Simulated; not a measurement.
# 2H-MoS2 on NbN(111): work function and capacitance, part 3 of 6

Wanted: Δφ, ε and EOT of 2H-MoS2 on NbN(111).

Plane-wave DFT, PBE-D3(BJ), built-in PAW.

So far, work function, upper face (eV): step 2 (the bare metal) 4.77; step 3 (10 atoms, units 1) 4.74.

**6. Response with the atoms held, 10 atoms, units 1**

This step: plane-wave DFT, PBE-D3(BJ), built-in PAW; a film on a metal in a field, atoms held.

The two fields give this film's response with the atoms held: the electronic part.

This step gave:

| Item | Value |
| --- | --- |
| equivalent conductor thickness p/(ε₀AE) | 16.00 Å |
| distance between the outer atoms | 12.96 Å |
| vacuum-equivalent thickness | -0.9378 Å |
| film thickness | 5.623 Å |

Local field over the applied field, running mean. From the potentials at -0.1 and 0.1 V/Å; running mean over 2.486 and then 6.263 Å. The local field over applied field by z:

```csv
z (Å),local field over applied field
6,0.645
8,0.327
10,0.0609
12,-0.00315
14,2.9e-4
16,0.00701
18,0.0159
20,0.0938
22,0.352
24,0.662
26,0.917
```

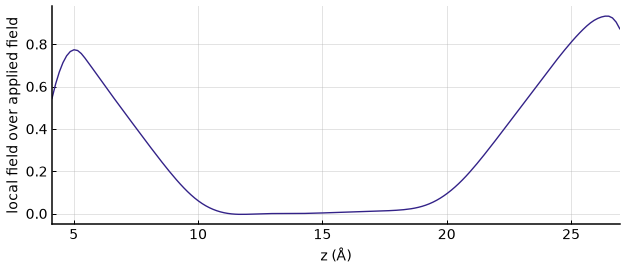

Local field over applied field against z.

The induced electron density oscillates, so the rows of the table below give means over windows of 1 Å about each position, cut where the curve ends. Its maxima inside the range that stand out by 2 % of the span (Å: e/Å³ per V/Å): 7.5: 0.00386, 9.0: -1.5e-4, 10.3: 2.5e-4, 11.5: 1.1e-4, 16.5: 1.9e-4, 19.0: 2.7e-4, 19.9: 2.3e-4, 20.9: 6.0e-4, 22.1: -8.4e-4. Its minima: 8.5: -0.00160, 9.3: -5.4e-4, 11.0: -8.1e-5, 14.0: -7.5e-5, 17.4: -2.7e-4, 19.6: -4.9e-5, 20.3: -8.6e-4, 21.8: -0.00105, 23.0: -0.00362.

Electrons, planar mean, per unit field. The induced electron density by z; means over each step:

```csv
z (Å),induced electron density (e/Å³ per V/Å)
5,1.9e-4
6,9.4e-4
7,0.00297
8,0.00197
9,-6.6e-4
10,1.0e-4
11,5.3e-6
12,3.9e-6
13,-2.3e-5
14,1.7e-7
15,-1.5e-5
16,1.9e-5
17,-6.5e-5
18,-1.5e-4
19,1.4e-4
20,-1.9e-4
21,1.3e-4
22,-0.00109
23,-0.00307
24,-0.00107
25,-1.5e-4
26,-1.7e-5
```

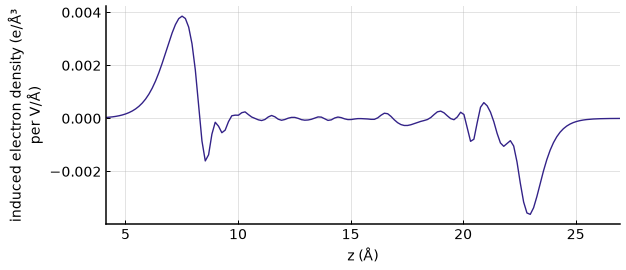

Induced electron density, plotted against z.

By hand: between -0.1 and 0.1 V/Å the dipole changes by 0.1549 e·Å, a slope of 0.7744 e·Å²/V. A perfect conductor of thickness t has p = ε₀AEt, so t = 180.95 × 0.7744 / 8.758 = 16.00 Å (e/ε₀ = 180.95 V·Å, A in Å²).

From the metal's top layer to the film's top atom it is 5.6 Å, gap included. Seen from far outside, the potential is that of a bare conductor whose surface lies 0.94 Å over the top atom: the vacuum-equivalent thickness, -0.94 Å.

**7. Field on, atoms free, 10 atoms, units 1, field 0.1 V/Å**

This step: plane-wave DFT, PBE-D3(BJ), built-in PAW.

Now the atoms may follow the field. A weak field makes forces of meV/Å to tens of meV/Å, so the force tolerance is set well below the usual one.

Input file input.yaml:

```yaml
crystal:
  lattice:
    - [3.18, 0.0, 0.0]
    - [-1.59, 2.753960784, 0.0]
    - [0.0, 0.0, 31.8209530592]
  atoms:
    - { symbol: Nb, position: [0.6666666667, 0.3333333333, 0.2828325092] }
    - { symbol: "N", position: [0.0, 0.0, 0.3218966824] }
    - { symbol: Nb, position: [0.3333333333, 0.6666666667, 0.3609608555] }
    - { symbol: "N", position: [0.6666666667, 0.3333333333, 0.4008906368] }
    - { symbol: Nb, position: [0.0, 0.0, 0.4418216941] }
    - { symbol: "N", position: [0.3333333333, 0.6666666667, 0.4802188139] }
    - { symbol: Nb, position: [0.6666666667, 0.3333333333, 0.5134614524] }
    - { symbol: S, position: [0.6666666667, 0.3333333333, 0.5913122399] }
    - { symbol: Mo, position: [0.3333333333, 0.6666666667, 0.64143485] }
    - { symbol: S, position: [0.6666666667, 0.3333333333, 0.6901633789] }
kpoints:
  mp_grid: { grid: [12, 12, 1] }
hamiltonian:
  xc: pbe
  dispersion: d3bj
scf:
  occupations: { method: fermi_dirac, width: 0.1 }
  convergence: { dr2_threshold: 1.0e-10 }
efield:
  axis: 3
  dipole_correction: true
  ramp_position: 0.97
  ramp_width: 0.06
  amplitude: 0.1
relax:
  f_tol: 0.001
  max_steps: 60
  constraints: [{ sites: [0, 1, 2] }]
output:
  write_potential: true
  write_density: true
  volumetric_format: npy
```

Command:

```sh
$ dft run input.yaml --threads 4 --pin off --max-ram 8192MiB --backend cpu --events-out ev --progress --plain --runs-dir out
```

Numbers of over 12 decimals in the logs are rounded to 6 here.

Log:

```text
[...]
Crystal: 10 atoms, lattice volume = 278.675 Å³
Basis set: ecut = 420 eV, 5495 PW (Γ), exchange–correlation on 48×48×432 points (8 copies of the dense FFT grid, shifted against one another)
Bands: 57, of which v1, the nominal top of the filled ones, is band 47 counted from 1 (46 counted from 0)
Symmetry: 6 space group operations
[...]
k-points: 19 of 144 (time reversal used)
[...]
SCF iter   1: F=—  HF=-26144.884626 eV  |F-HF|=—  |Δ(HF+E_count)|=         —  Δρ=1.12e-1  dr2=6.66e1  ethr=3.10e-3  p=0.076 e·Å  D=4.96e-2 V/Å  ΔV_dip=-1.58 eV  dr2_dipole=2.31e0  V_vac-E_F(+/−)=6.33/4.99 eV  ⟨swp⟩=8.7  Hψ=5474  notcnv=0
[...]
SCF iter  17: F=-26132.385919 eV  HF=-26132.385919 eV  |F-HF|=5.09e-11  |Δ(HF+E_count)|=  1.53e-10  Δρ=4.47e-8  dr2=2.05e-11  ethr=1.00e-12  p=0.080 e·Å  D=5.20e-2 V/Å  ΔV_dip=-1.65 eV  dr2_dipole=2.54e-13  V_vac-E_F(+/−)=5.47/4.20 eV  ⟨swp⟩=8.8  Hψ=6322  notcnv=0
SCF 1 converged in 17 iterations: F = -26132.385919 eV  dr2 = 2.05e-11
[...]
relax step   1: F+E_penalty+E_count = -26132.38591900 eV  Δ(F+E_penalty+E_count) = +0.000e0 eV  max|allowed force component| = 1.064e-2 eV/Å  Δτ_max = 0.0000 Å  (17 SCF iters, accepted)
[...]
SCF iter   8: F=-26132.385922 eV  HF=-26132.385922 eV  |F-HF|=2.55e-11  |Δ(HF+E_count)|=  2.66e-10  Δρ=4.39e-8  dr2=1.27e-11  ethr=1.00e-12  p=0.080 e·Å  D=5.20e-2 V/Å  ΔV_dip=-1.65 eV  dr2_dipole=1.21e-12  V_vac-E_F(+/−)=5.47/4.20 eV  ⟨swp⟩=8.2  Hψ=6555  notcnv=0
SCF 2 converged in 8 iterations: F = -26132.385922 eV  dr2 = 1.27e-11
relax step   2: F+E_penalty+E_count = -26132.38592230 eV  Δ(F+E_penalty+E_count) = -3.305e-6 eV  max|allowed force component| = 2.855e-3 eV/Å  Δτ_max = 0.0008 Å  (8 SCF iters, accepted)
SCF iter   1: F=—  HF=-26132.385860 eV  |F-HF|=—  |Δ(HF+E_count)|=         —  Δρ=8.44e-6  dr2=7.85e-7  ethr=3.76e-9  p=0.080 e·Å  D=5.20e-2 V/Å  ΔV_dip=-1.65 eV  dr2_dipole=1.90e-7  V_vac-E_F(+/−)=5.47/4.20 eV  ⟨swp⟩=2.2  Hψ=1946  notcnv=0
[...]
SCF iter   6: F=-26132.385923 eV  HF=-26132.385923 eV  |F-HF|=1.86e-10  |Δ(HF+E_count)|=  7.49e-10  Δρ=7.87e-8  dr2=7.15e-11  ethr=1.00e-12  p=0.080 e·Å  D=5.20e-2 V/Å  ΔV_dip=-1.65 eV  dr2_dipole=9.38e-12  V_vac-E_F(+/−)=5.47/4.20 eV  ⟨swp⟩=6.9  Hψ=7220  notcnv=0
SCF 3 converged in 6 iterations: F = -26132.385923 eV  dr2 = 7.15e-11
relax step   3: F+E_penalty+E_count = -26132.38592264 eV  Δ(F+E_penalty+E_count) = -3.417e-7 eV  max|allowed force component| = 8.159e-4 eV/Å  Δτ_max = 0.0001 Å  (6 SCF iters, accepted)
[...]
the search or the solves at the SCF's close seem to have found levels that the self-consistency loop had missed (the run counts 1). By its estimate they hold 6.09e-12 electrons. The energies and the density leave them out; if the run goes on with those levels, later outputs use occupations computed again with them
WARN: The input density's exchange-correlation potential varies sharply where the density is thin. Do not read a vacuum level from v_tot or v_xc, or from such a field of the output density. On a cell that repeats whose density bears no net charge and no dipole along the vacuum's axis use v_es (v_loc + v_h of the components); under efield.dipole_correction with no amplitude use v_es + v_field, which holds any external [...]
SCF converged after 6 iterations
Free energy (F): -26132.385923 eV
[...]
Internal energy: -26132.182760 eV  (E = F + TS)
E sigma→0 (E₀):  -26132.284341 eV
Entropy (-TS):   -0.203162 eV (-20.316 meV/atom)
Fermi energy:    5.688605 eV
Dipole field:    D = 0.051990 V/Å  (p = 0.080067 e·Å, saw-weighted, corrected)
Work function:   not extracted (applied field tilts the vacuum); planar V_es + V_field profile in the machine report
[...]
--- Forces (eV/Å), atoms counted from 1 ---
  atom   1  Nb    -0.00000000     0.00000000     1.85848873
  atom   2  N      0.00000000    -0.00000000    -0.91690323
  atom   3  Nb     0.00000000    -0.00000000    -0.94158473
  atom   4  N      0.00000000    -0.00000000    -0.00032359
  atom   5  Nb    -0.00000000     0.00000000    -0.00012093
  atom   6  N     -0.00000000     0.00000000     0.00081585
  atom   7  Nb     0.00000000    -0.00000000    -0.00062138
  atom   8  S     -0.00000000     0.00000000     0.00016246
  atom   9  Mo    -0.00000000     0.00000000     0.00027662
  atom  10  S     -0.00000000     0.00000000    -0.00018837
  max |Σ_I F_I| component: 1.42e-6 eV/Å
--- Band table (eV; the first three rows and the last of 19) ---
  k-point 0: bands = [... 43 lower, 4.1694, 4.8524, 4.8591, 4.8591, 5.1359, 5.8320, 5.8320, 6.0246, ... 6 higher]
  k-point 1: bands = [... 43 lower, 4.1872, 4.5658, 4.8338, 4.9537, 5.2290, 5.8126, 5.9196, 6.0403, ... 6 higher]
  k-point 2: bands = [... 43 lower, 4.4059, 4.4558, 4.6364, 5.2602, 5.4186, 5.8028, 6.0617, 6.2811, ... 6 higher]
  k-point 18: bands = [... 43 lower, 4.6388, 4.7580, 4.9093, 5.9089, 6.0054, 6.1084, 6.1833, 6.7354, ... 6 higher]
--- Relaxed structure (3 steps of the walk, 3 accepted, 0 SCFs on fresh bases) ---
  F+E_penalty+E_count = -26132.38592264 eV   max|allowed force component| = 8.159e-4 eV/Å
  atoms:
    - { symbol: Nb, position: [0.666667, 0.333333, 0.282833] }
[...]
- { symbol: Nb, position: [0.333333, 0.666667, 0.3609608555] }
    - { symbol: N, position: [0.666667, 0.333333, 0.400894] }
    - { symbol: Nb, position: [-1.9622453708894665e-17, -1.6653345369538907e-17, 0.441833] }
    - { symbol: N, position: [0.333333, 0.666667, 0.480230] }
    - { symbol: Nb, position: [0.666667, 0.333333, 0.513459] }
    - { symbol: S, position: [0.666667, 0.333333, 0.591306] }
    - { symbol: Mo, position: [0.333333, 0.666667, 0.641412] }
    - { symbol: S, position: [0.666667, 0.333333, 0.690149] }
```

It took 19 s on 4 threads of Intel Xeon 6975P-C (Granite Rapids), shared host; peak memory 0.81 GiB.

Hardly anything moved in the relaxation; the energy changed by under 0.2 meV an atom.

Numbers from this step:

```yaml
energy_at_zero_smearing: -26132.2843 eV
dipole_along_the_normal: 0.08007 e·Å
```

The relaxation took 3 steps and lowered the energy by 3.6e-6 eV; the largest force on the free atoms ends at 8.2e-4 eV/Å.

The dipole is 0.0801 e·Å.

**8. Relaxing in the field, 10 atoms, units 1, field -0.1 V/Å**

The opposite sign, again from the field-free geometry; the difference of the two cancels what relaxes without a field.

input.yaml: that of step 7 with these lines changed.

```diff
@@ -29,3 +29,3 @@
   ramp_width: 0.06
-  amplitude: 0.1
+  amplitude: -0.1
 relax:
```

Log:

```text
[...]
Crystal: 10 atoms, lattice volume = 278.675 Å³
Basis set: ecut = 420 eV, 5495 PW (Γ), exchange–correlation on 48×48×432 points (8 copies of the dense FFT grid, shifted against one another)
Bands: 57, of which v1, the nominal top of the filled ones, is band 47 counted from 1 (46 counted from 0)
Symmetry: 6 space group operations
[...]
k-points: 19 of 144 (time reversal used)
[...]
SCF iter   1: F=—  HF=-26144.905683 eV  |F-HF|=—  |Δ(HF+E_count)|=         —  Δρ=1.12e-1  dr2=6.77e1  ethr=3.10e-3  p=-0.077 e·Å  D=-4.97e-2 V/Å  ΔV_dip=1.58 eV  dr2_dipole=2.44e0  V_vac-E_F(+/−)=4.92/6.19 eV  ⟨swp⟩=8.6  Hψ=5457  notcnv=0
[...]
SCF iter  17: F=-26132.385408 eV  HF=-26132.385408 eV  |F-HF|=2.22e-10  |Δ(HF+E_count)|=  2.80e-10  Δρ=3.61e-8  dr2=2.21e-11  ethr=1.00e-12  p=-0.075 e·Å  D=-4.86e-2 V/Å  ΔV_dip=1.55 eV  dr2_dipole=4.40e-12  V_vac-E_F(+/−)=4.03/5.33 eV  ⟨swp⟩=8.6  Hψ=6211  notcnv=0
SCF 1 converged in 17 iterations: F = -26132.385408 eV  dr2 = 2.21e-11
[...]
relax step   1: F+E_penalty+E_count = -26132.38540834 eV  Δ(F+E_penalty+E_count) = +0.000e0 eV  max|allowed force component| = 1.419e-2 eV/Å  Δτ_max = 0.0000 Å  (17 SCF iters, accepted)
[...]
SCF iter   7: F=-26132.385415 eV  HF=-26132.385415 eV  |F-HF|=1.75e-10  |Δ(HF+E_count)|=   1.54e-9  Δρ=8.31e-8  dr2=4.81e-11  ethr=1.00e-12  p=-0.075 e·Å  D=-4.87e-2 V/Å  ΔV_dip=1.55 eV  dr2_dipole=9.90e-13  V_vac-E_F(+/−)=4.03/5.33 eV  ⟨swp⟩=8.6  Hψ=6675  notcnv=0
SCF 2 converged in 7 iterations: F = -26132.385415 eV  dr2 = 4.81e-11
relax step   2: F+E_penalty+E_count = -26132.38541468 eV  Δ(F+E_penalty+E_count) = -6.336e-6 eV  max|allowed force component| = 2.284e-3 eV/Å  Δτ_max = 0.0008 Å  (7 SCF iters, accepted)
SCF iter   1: F=—  HF=-26132.385366 eV  |F-HF|=—  |Δ(HF+E_count)|=         —  Δρ=1.59e-5  dr2=1.10e-6  ethr=1.05e-7  p=-0.075 e·Å  D=-4.87e-2 V/Å  ΔV_dip=1.55 eV  dr2_dipole=1.09e-7  V_vac-E_F(+/−)=4.03/5.33 eV  ⟨swp⟩=1.9  Hψ=1447  notcnv=0
[...]
SCF iter   6: F=-26132.385415 eV  HF=-26132.385415 eV  |F-HF|=1.24e-10  |Δ(HF+E_count)|=  7.53e-10  Δρ=1.03e-7  dr2=4.98e-11  ethr=1.00e-12  p=-0.075 e·Å  D=-4.87e-2 V/Å  ΔV_dip=1.55 eV  dr2_dipole=7.72e-14  V_vac-E_F(+/−)=4.03/5.33 eV  ⟨swp⟩=7.1  Hψ=7337  notcnv=0
SCF 3 converged in 6 iterations: F = -26132.385415 eV  dr2 = 4.98e-11
relax step   3: F+E_penalty+E_count = -26132.38541499 eV  Δ(F+E_penalty+E_count) = -3.121e-7 eV  max|allowed force component| = 1.145e-3 eV/Å  Δτ_max = 0.0003 Å  (6 SCF iters, accepted)
SCF iter   1: F=—  HF=-26132.385352 eV  |F-HF|=—  |Δ(HF+E_count)|=         —  Δρ=5.98e-6  dr2=3.15e-7  ethr=1.10e-9  p=-0.075 e·Å  D=-4.87e-2 V/Å  ΔV_dip=1.55 eV  dr2_dipole=4.41e-9  V_vac-E_F(+/−)=4.03/5.33 eV  ⟨swp⟩=3.8  Hψ=3193  notcnv=0
[...]
SCF iter   6: F=-26132.385415 eV  HF=-26132.385415 eV  |F-HF|=3.27e-11  |Δ(HF+E_count)|=  4.73e-11  Δρ=4.45e-8  dr2=1.12e-11  ethr=1.00e-12  p=-0.075 e·Å  D=-4.87e-2 V/Å  ΔV_dip=1.55 eV  dr2_dipole=9.92e-13  V_vac-E_F(+/−)=4.03/5.33 eV  ⟨swp⟩=8.0  Hψ=5678  notcnv=0
SCF 4 converged in 6 iterations: F = -26132.385415 eV  dr2 = 1.12e-11
relax step   4: F+E_penalty+E_count = -26132.38541505 eV  Δ(F+E_penalty+E_count) = -5.897e-8 eV  max|allowed force component| = 1.689e-4 eV/Å  Δτ_max = 0.0001 Å  (6 SCF iters, accepted)
[...]
SCF converged after 6 iterations
Free energy (F): -26132.385415 eV
[...]
Internal energy: -26132.181434 eV  (E = F + TS)
E sigma→0 (E₀):  -26132.283425 eV
Entropy (-TS):   -0.203981 eV (-20.398 meV/atom)
Fermi energy:    5.791305 eV
Dipole field:    D = -0.048671 V/Å  (p = -0.074956 e·Å, saw-weighted, corrected)
Work function:   not extracted (applied field tilts the vacuum); planar V_es + V_field profile in the machine report
[...]
--- Forces (eV/Å), atoms counted from 1 ---
  atom   1  Nb    -0.00000000     0.00000000     1.85722987
  atom   2  N      0.00000000    -0.00000000    -0.91703055
  atom   3  Nb     0.00000000    -0.00000000    -0.94046394
  atom   4  N      0.00000000     0.00000000     0.00008810
  atom   5  Nb    -0.00000000     0.00000000    -0.00008389
  atom   6  N     -0.00000000     0.00000000     0.00016889
  atom   7  Nb     0.00000000    -0.00000000     0.00001071
  atom   8  S     -0.00000000     0.00000000     0.00002872
  atom   9  Mo    -0.00000000     0.00000000    -0.00001765
  atom  10  S      0.00000000     0.00000000     0.00006969
  max |Σ_I F_I| component: 6.18e-8 eV/Å
--- Band table (eV; the first three rows and the last of 19) ---
  k-point 0: bands = [... 43 lower, 4.2485, 4.9614, 4.9614, 4.9849, 5.2374, 5.9336, 5.9336, 6.1281, ... 6 higher]
  k-point 1: bands = [... 43 lower, 4.2725, 4.6684, 4.9512, 5.0559, 5.3412, 5.9145, 6.0209, 6.1429, ... 6 higher]
  k-point 2: bands = [... 43 lower, 4.5133, 4.5581, 4.7378, 5.3621, 5.5378, 5.9013, 6.1623, 6.3840, ... 6 higher]
  k-point 18: bands = [... 43 lower, 4.7407, 4.8599, 5.0119, 6.0089, 6.1049, 6.2104, 6.2778, 6.8324, ... 6 higher]
--- Relaxed structure (4 steps of the walk, 4 accepted, 0 SCFs on fresh bases) ---
  F+E_penalty+E_count = -26132.38541505 eV   max|allowed force component| = 1.689e-4 eV/Å
  atoms:
    - { symbol: Nb, position: [0.666667, 0.333333, 0.282833] }
[...]
- { symbol: Nb, position: [0.333333, 0.666667, 0.3609608555] }
    - { symbol: N, position: [0.666667, 0.333333, 0.400886] }
[...]
- { symbol: N, position: [0.333333, 0.666667, 0.480226] }
    - { symbol: Nb, position: [0.666667, 0.333333, 0.513455] }
    - { symbol: S, position: [0.666667, 0.333333, 0.591282] }
    - { symbol: Mo, position: [0.333333, 0.666667, 0.641429] }
    - { symbol: S, position: [0.666667, 0.333333, 0.690150] }
```

Elapsed: 24 s, on 4 threads; peak memory 0.8 GiB; 90 s of CPU time.

Hardly anything moved in the relaxation; the energy changed by under 0.2 meV an atom.

Numbers from this step:

* energy at zero smearing: -26132.2834 eV
* dipole along the normal: -0.07496 e·Å

The relaxation took 4 steps and lowered the energy by 6.7e-6 eV; the largest force on the free atoms ends at 1.7e-4 eV/Å.

The dipole is -0.0750 e·Å.

**9. Response with the atoms relaxed, 10 atoms, units 1**

This step: plane-wave DFT, PBE-D3(BJ), built-in PAW; a film on a metal in a field, atoms relaxed.

The two relaxed runs give the static response.

Numbers from this step:

- equivalent conductor thickness p/(ε₀AE): 16.02 Å
- vacuum-equivalent thickness: -0.9543 Å

Local field over the applied field, running mean. From the potentials at -0.1 and 0.1 V/Å; running mean over 2.486 and then 6.263 Å. Local field over applied field against z:

```csv
z (Å),local field over applied field
5.0,0.773
7.5,0.405
10.0,0.0637
12.5,-0.00293
15.0,9.1e-4
17.5,0.00998
20.0,0.0919
22.5,0.434
25.0,0.805
```

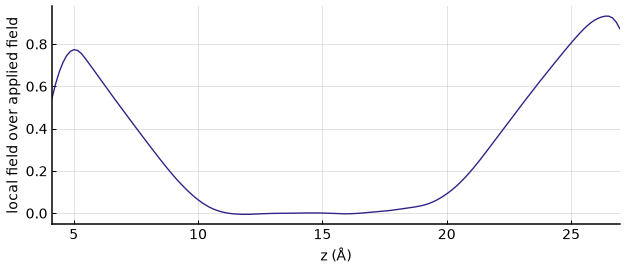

Local field over applied field, plotted against z.

From the metal's top layer to the film's top atom it is 5.6 Å, gap included. Seen from far outside, the potential is that of a bare conductor whose surface lies 0.95 Å over the top atom: the vacuum-equivalent thickness, -0.95 Å.

(Continued in part 4 of 6.)

[Logs are printed without paths, hosts, clocks, repeated set-up lines and the standing remarks that a program may print on its own settings, such as how far it seeks lower states.]

[Hosts, paths, dates, database ids (printed as entryN), source tags and the programs' standing remarks are cut or masked in the printed files.]

[Maps of the electrostatic potential energy from the program leave out the sawtooth potential of an applied field or a dipole correction, so their vacuum need not be flat; planar profiles and work functions include it.]
